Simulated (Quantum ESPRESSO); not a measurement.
# Si (6H polytype, cell built by hand): band edges, effective masses and transport, part 5 of 8

Wanted: the gap, valleys, effective masses and constant-relaxation-time transport of Si (6H polytype, cell built by hand).

Quantum ESPRESSO 7.5; DFT PBEsol, scalar-relativistic, plane waves, GBRV ultrasoft pseudopotentials.

So far, gap on the ground-state mesh (eV): step 2 (a first look on a coarse mesh) 0.449; step 3 (relaxation) 0.465. The relaxed cell has a = 3.835, c = 18.857 Å (conventional setting).

This is not the structure that Si takes at ambient pressure and room temperature (diamond type); it is a model or a phase of other conditions.

## Step 6: Bands along a path

Eigenvalues along a path through the zone show the dispersion between the points of the mesh.

A path through the symmetry points, for the eye.

File bands.in:

```
 &control
  verbosity = 'high'
    calculation='bands',
    prefix='x',
    outdir='./tmp',
    pseudo_dir='./pseudo',
 /
 &system
  nbnd = 42
    ibrav=0,
    nat=12,
    ntyp=1,
    ecutwfc=40.0,
    ecutrho=240.0,
    occupations='fixed',
 /
 &electrons
  diago_full_acc = .true.
  diago_thr_init = 1.0d-9
    conv_thr=1.0d-12,
    mixing_beta=0.7,
    electron_maxstep=100,
 /
ATOMIC_SPECIES
 Si     28.0850  Si.upf
CELL_PARAMETERS angstrom
     3.834985498    0.000000000    0.000000000
    -1.917492749    3.321194864    0.000000000
     0.000000000    0.000000000   18.856666683
ATOMIC_POSITIONS crystal
 Si     0.000000000   0.000000000   0.687181214
 Si     0.333333333   0.666666667   0.854600798
 Si     0.666666667   0.333333333   0.020801459
 Si     0.000000000   0.000000000   0.187181214
 Si     0.666666667   0.333333333   0.354600798
 Si     0.333333333   0.666666667   0.520801459
 Si     0.000000000   0.000000000   0.812818786
 Si     0.333333333   0.666666667   0.979198541
 Si     0.666666667   0.333333333   0.145399202
 Si     0.000000000   0.000000000   0.312818786
 Si     0.666666667   0.333333333   0.479198541
 Si     0.333333333   0.666666667   0.645399202
K_POINTS crystal
 75
   0.000000000  0.000000000  0.000000000 1
   0.062500000  0.000000000  0.000000000 1
   0.125000000  0.000000000  0.000000000 1
   0.187500000  0.000000000  0.000000000 1
   0.250000000  0.000000000  0.000000000 1
   0.312500000  0.000000000  0.000000000 1
   0.375000000  0.000000000  0.000000000 1
   0.437500000  0.000000000  0.000000000 1
      [... 67 more points cut here ...]
```

Started as:

```console
OMP_NUM_THREADS=1 mpirun -n 4 pw.x -nk 4 -in bands.in > bands.out
```

The program printed:

```text
[banner, memory and clock lines left out]
Program PWSCF v.7.5

     Atomic positions and unit cell read from directory:
     ./tmp/x.save/

     Message from routine setup:
     using ibrav=0 with symmetry is DISCOURAGED, use correct ibrav instead

     G-vector sticks info

     bravais-lattice index     =            0
     lattice parameter (alat)  =       7.2471  a.u.
     unit-cell volume          =    1620.7634 (a.u.)^3
     number of atoms/cell      =           12
     number of atomic types    =            1
     number of electrons       =        48.00
     number of Kohn-Sham states=           42
     kinetic-energy cutoff     =      40.0000  Ry
     charge density cutoff     =     240.0000  Ry
     Exchange-correlation= SLA  PW   PSX  PSC
                           (   1   4  10   8   0   0   0)

     celldm(1)=   7.247072  celldm(2)=   0.000000  celldm(3)=   0.000000
     celldm(4)=   0.000000  celldm(5)=   0.000000  celldm(6)=   0.000000

     crystal axes: (cart. coord. in units of alat)
               a(1) = (   1.000000   0.000000   0.000000 )
               a(2) = (  -0.500000   0.866025   0.000000 )
               a(3) = (   0.000000   0.000000   4.917011 )

     reciprocal axes: (cart. coord. in units 2 pi/alat)
               b(1) = (  1.000000  0.577350 -0.000000 )
               b(2) = (  0.000000  1.154701  0.000000 )
               b(3) = (  0.000000 -0.000000  0.203376 )

     PseudoPot. # 1 for Si read from file:
     ./pseudo/Si.upf
     Pseudo is Ultrasoft + core correction, Zval =  4.0
     Using radial grid of  899 points,  6 beta functions with:
                l(1) =   0
                l(2) =   0
                l(3) =   1
                l(4) =   1
                l(5) =   2
                l(6) =   2
     Q(r) pseudized with  8 coefficients,  rinner =    0.900   0.900   0.900
                                                       0.900   0.900

     atomic species   valence    mass     pseudopotential
     Si                4.00    28.08500     Si( 1.00)

     24 Sym. Ops., with inversion, found (12 have fractional translation)

   Cartesian axes

     site n.     atom                  positions (alat units)
         1        Si     tau(   1) = (   0.0000000   0.0000000   3.3788777  )
         2        Si     tau(   2) = (  -0.0000000   0.5773503   4.2020817  )
         3        Si     tau(   3) = (   0.5000000   0.2886751   0.1022810  )
         4        Si     tau(   4) = (   0.0000000   0.0000000   0.9203721  )
         5        Si     tau(   5) = (   0.5000000   0.2886751   1.7435761  )
         6        Si     tau(   6) = (  -0.0000000   0.5773503   2.5607866  )
         7        Si     tau(   7) = (   0.0000000   0.0000000   3.9966391  )
         8        Si     tau(   8) = (  -0.0000000   0.5773503   4.8147302  )
         9        Si     tau(   9) = (   0.5000000   0.2886751   0.7149295  )
        10        Si     tau(  10) = (   0.0000000   0.0000000   1.5381335  )
        11        Si     tau(  11) = (   0.5000000   0.2886751   2.3562246  )
        12        Si     tau(  12) = (  -0.0000000   0.5773503   3.1734351  )

   Crystallographic axes

     site n.     atom                  positions (cryst. coord.)
         1        Si     tau(   1) = (  0.0000000  0.0000000  0.6871812  )
         2        Si     tau(   2) = (  0.3333333  0.6666667  0.8546008  )
         3        Si     tau(   3) = (  0.6666667  0.3333333  0.0208015  )
         4        Si     tau(   4) = (  0.0000000  0.0000000  0.1871812  )
         5        Si     tau(   5) = (  0.6666667  0.3333333  0.3546008  )
         6        Si     tau(   6) = (  0.3333333  0.6666667  0.5208015  )
         7        Si     tau(   7) = (  0.0000000  0.0000000  0.8128188  )
         8        Si     tau(   8) = (  0.3333333  0.6666667  0.9791985  )
         9        Si     tau(   9) = (  0.6666667  0.3333333  0.1453992  )
        10        Si     tau(  10) = (  0.0000000  0.0000000  0.3128188  )
        11        Si     tau(  11) = (  0.6666667  0.3333333  0.4791985  )
        12        Si     tau(  12) = (  0.3333333  0.6666667  0.6453992  )

     number of k points=    75
                       cart. coord. in units 2pi/alat
        k(    1) = (   0.0000000   0.0000000   0.0000000), wk =   0.0266667
        k(    2) = (   0.0625000   0.0360844   0.0000000), wk =   0.0266667
        k(    3) = (   0.1250000   0.0721688   0.0000000), wk =   0.0266667
        k(    4) = (   0.1875000   0.1082532   0.0000000), wk =   0.0266667
        k(    5) = (   0.2500000   0.1443376   0.0000000), wk =   0.0266667
        k(    6) = (   0.3125000   0.1804220   0.0000000), wk =   0.0266667
        [...]

                       cryst. coord.
        k(    1) = (   0.0000000   0.0000000   0.0000000), wk =   0.0266667
        k(    2) = (   0.0625000   0.0000000   0.0000000), wk =   0.0266667
        k(    3) = (   0.1250000   0.0000000   0.0000000), wk =   0.0266667
        k(    4) = (   0.1875000  -0.0000000   0.0000000), wk =   0.0266667
        k(    5) = (   0.2500000   0.0000000   0.0000000), wk =   0.0266667
        k(    6) = (   0.3125000  -0.0000000   0.0000000), wk =   0.0266667
        [...]

     Dense  grid:   101581 G-vectors     FFT dimensions: (  36,  36, 180)

     Smooth grid:    55505 G-vectors     FFT dimensions: (  30,  30, 144)

     Dynamical RAM for                 wfc:       4.44 MB

     Dynamical RAM for     wfc (w. buffer):       4.44 MB

     Dynamical RAM for           str. fact:       1.55 MB

     Dynamical RAM for           local pot:       0.00 MB

     Dynamical RAM for          nlocal pot:      22.82 MB

     Dynamical RAM for                qrad:       1.24 MB

     Dynamical RAM for          rho,v,vnew:       9.99 MB

     Dynamical RAM for           G-vectors:       6.24 MB

     Dynamical RAM for          h,s,v(r/c):       0.32 MB

     Dynamical RAM for          <psi|beta>:       0.14 MB

     Dynamical RAM for                 psi:       8.87 MB

     Dynamical RAM for                hpsi:       8.87 MB

     Dynamical RAM for                spsi:       8.87 MB

     Dynamical RAM for      wfcinit/wfcrot:       8.92 MB

     Dynamical RAM for           addusdens:      77.89 MB

     The potential is recalculated from file :
     ./tmp/x.save/charge-density

     Starting wfcs are   48 randomized atomic wfcs

     Band Structure Calculation
     Davidson diagonalization with overlap

     Computing kpt #:     1  of    19 on this pool

     Computing kpt #:     2  of    19 on this pool

     Computing kpt #:     3  of    19 on this pool

     Computing kpt #:     4  of    19 on this pool

     Computing kpt #:     5  of    19 on this pool

     Computing kpt #:     6  of    19 on this pool

     Computing kpt #:     7  of    19 on this pool

     Computing kpt #:     8  of    19 on this pool

     Computing kpt #:     9  of    19 on this pool

     Computing kpt #:    10  of    19 on this pool

     Computing kpt #:    11  of    19 on this pool

     Computing kpt #:    12  of    19 on this pool

     Computing kpt #:    13  of    19 on this pool

     Computing kpt #:    14  of    19 on this pool

     Computing kpt #:    15  of    19 on this pool

     Computing kpt #:    16  of    19 on this pool

     Computing kpt #:    17  of    19 on this pool

     Computing kpt #:    18  of    19 on this pool

     Computing kpt #:    19  of    19 on this pool

     ethr =  1.00E-09,  avg # of iterations = 45.5

     End of band structure calculation

          k = 0.0000 0.0000 0.0000 (  6941 PWs)   bands (ev):

    -5.8463  -5.4917  -5.4777  -4.4701  -4.4651  -3.5088  -0.8683   0.7603
     0.7820   3.7218   3.7313   4.9132   4.9132   5.1004   5.1004   5.1816
     5.1816   5.6918   5.6918   5.8047   5.8047   6.1200   6.2288   6.2288
     7.5112   7.6818   7.9186   8.3953   8.5500   8.5500   8.6612   8.7200
     8.9717   8.9717   9.3300   9.3300   9.4142   9.4142   9.5653   9.7703
     9.7703  10.0285

          k = 0.0625 0.0361 0.0000 (  6955 PWs)   bands (ev):

    -5.8005  -5.4462  -5.4323  -4.4250  -4.4203  -3.4628  -0.8432   0.7789
     0.8009   3.6972   3.7060   4.4812   4.6984   4.7800   4.7950   5.0076
     5.0684   5.3596   5.4775   5.6288   5.7225   5.8639   6.0489   6.1669
     7.8516   8.0071   8.2443   8.4635   8.6712   8.7751   8.7910   8.8723
     8.9034   9.0991   9.2345   9.4147   9.4263   9.6349   9.6682   9.9368
     9.9458  10.0422

          k = 0.1250 0.0722 0.0000 (  6947 PWs)   bands (ev):

    -5.6638  -5.3101  -5.2968  -4.2906  -4.2866  -3.3254  -0.7754   0.8209
     0.8431   3.5016   3.5217   3.6303   3.9479   4.0091   4.5186   4.7314
     4.7693   4.7990   4.8063   5.1084   5.4459   5.5033   5.8517   5.9920
     7.9942   8.0900   8.4018   8.6481   8.8013   8.9172   8.9740   9.2219
     9.3688   9.4618   9.4889   9.7232   9.7318   9.8995  10.1634  10.1830
    10.4073  10.7231

          k = 0.1875 0.1083 0.0000 (  6939 PWs)   bands (ev):

    -5.4381  -5.0855  -5.0735  -4.0695  -4.0671  -3.0989  -0.6944   0.8287
     0.8462   2.7350   2.8172   2.8810   3.3207   3.3674   3.9882   4.1955
     4.3496   4.4712   4.4806   4.5988   5.1902   5.2202   5.5563   5.7475
     7.5805   7.8874   7.9638   8.5542   8.6358   9.0555   9.2750   9.3131
     9.3842  10.0278  10.1674  10.2581  10.3492  10.4495  10.6064  10.6637
    10.9232  11.0947

     [... levels at further points cut ...]
          k = 0.3333 0.5774 0.0000 (  6879 PWs)   bands (ev):

    -2.6350  -2.6350  -2.5279  -2.5170  -2.4868  -2.4868  -0.8647  -0.8647
    -0.7236  -0.6473  -0.4364  -0.4364   1.4659   1.4659   1.6720   2.0776
     2.3409   2.3409   3.1772   3.1772   3.3572   4.0202   4.0987   4.0987
     7.5709   7.5709   7.5834   9.4015   9.5167   9.5167   9.5755   9.5755
     9.5807  11.8321  11.8321  11.8850  12.1760  12.1760  12.1899  12.3670
    12.3670  12.5616

     XML data file, pseudopotentials, collected wavefunctions
```

Wall time 2.2 min (4 MPI ranks of Arm Neoverse V1, shared host); peak memory 0.15 GiB; 8.7 min of CPU time.

Electronic bands along the path, in eV, zero at the Fermi or highest occupied level of the dense run; v1 is the highest filled band, c1 the lowest empty one:

```tsv
point	v4	v3	v2	v1	c1	c2	c3	c4
Γ	-0.42	-0.11	0.00	0.00	1.28	1.45	1.69	2.17
M	-1.87	-1.86	-1.79	-1.28	0.47	0.83	0.89	1.16
K	-2.87	-2.21	-2.13	-2.13	1.34	1.34	1.35	3.17
Γ	-0.42	-0.11	0.00	0.00	1.28	1.45	1.69	2.17
A	-0.15	-0.15	-0.15	-0.15	1.34	1.34	1.91	1.91
L	-1.85	-1.85	-1.46	-1.46	0.56	0.56	0.93	0.93
H	-2.53	-2.53	-2.28	-2.28	1.75	1.75	1.93	1.93
A	-0.15	-0.15	-0.15	-0.15	1.34	1.34	1.91	1.91
jump to L	-1.85	-1.85	-1.46	-1.46	0.56	0.56	0.93	0.93
M	-1.87	-1.86	-1.79	-1.28	0.47	0.83	0.89	1.16
jump to H	-2.53	-2.53	-2.28	-2.28	1.75	1.75	1.93	1.93
K	-2.87	-2.21	-2.13	-2.13	1.34	1.34	1.35	3.17
```

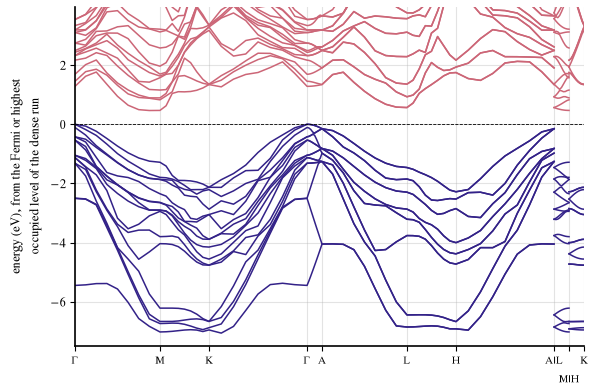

Electronic bands along the path; lines of filled and empty bands in two colours.

The path shows an indirect gap of 0.47 eV (valence top at Γ, conduction bottom between Γ and M). The least direct gap is 1.28 eV.

[end of part 5 of 8]

[Launcher and loader lines and one remark on files are left out of these logs.]

[Logs are printed without paths, hosts, clocks, repeated set-up lines and the standing remarks that a program may print on its own settings, such as how far it seeks lower states.]

[Hosts, paths, dates, database ids (printed as entryN), source tags and the programs' standing remarks are cut or masked in the printed files.]
